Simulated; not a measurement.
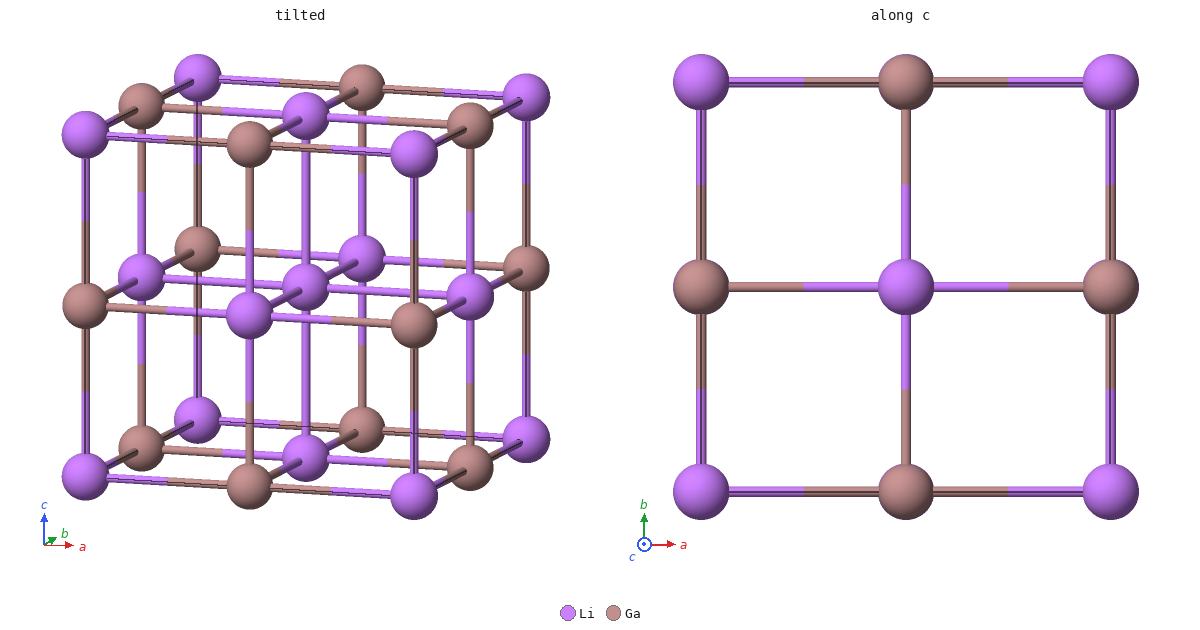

A ball-and-stick rendering, viewed slightly off an axis and along the c axis. Thin lines show the conventional unit cell, with boundary atoms drawn in all their periodic places. Cell: a = 5.29 Å, b = 5.29 Å, c = 5.29 Å, α = 90.00°, β = 90.00°, γ = 90.00°.

Origin of the cell: a random cell made by a generator, so it need not be a real form of the compound. Earlier steps of the study, as a rule a relaxation of our own, may have changed the cell and positions, so they can lie some per cent off the listed ones. It was the input of a calculation with the program.

Question: Notes on the structure:

Answer: Chemical formula Li₅Ga₃. It belongs to space group Pm-3m (No. 221) and has a primitive cubic lattice. Cell content 5 Li, 3 Ga; Z = 1. Around each Ga lie six Li in an octahedral arrangement at about 2.6 Å. Li takes three kinds of site: 3c with four Ga and two Li in an octahedral arrangement (about 2.6 Å to Ga, 2.6 Å to Li); 1b with six Li in an octahedral arrangement at about 2.6 Å; 1a with six Ga in an octahedral arrangement at about 2.6 Å. The bonds build a three-dimensional framework.

Setup: DFT PBE, scalar-relativistic, plane waves, PAW; plane-wave cutoff 420 eV, an 8×8×8 mesh of k-points, Gaussian smearing of 0.1 eV, no spin polarisation.

Question: What does the calculation say: metal or gapped?

Answer: A metal: bands cross the Fermi level.

Question: Predict the Bader charges.

Answer: Li +0.81 e; Ga -1.35 e.

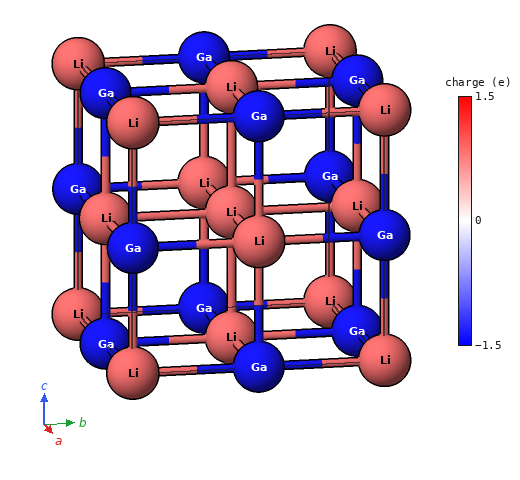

The atoms coloured by those charges. The run's cell of 8 atoms is drawn.

Question: Has the structure come to rest?

Answer: Yes. All forces vanish to within 0.01 eV/Å. The pressure is 0.0 GPa, close to zero.

The PBE single point behind this (8 atoms in its input) took 49 s of wall time on one thread of AMD EPYC 9R45 (Zen 5), with a peak memory of 0.64 GiB. The command was `dft run input.yaml --threads 1 --pin off --max-ram 2560MiB --backend cpu --events-out ev --progress --plain --runs-dir out`. The host was shared with other jobs. The program was a development build.
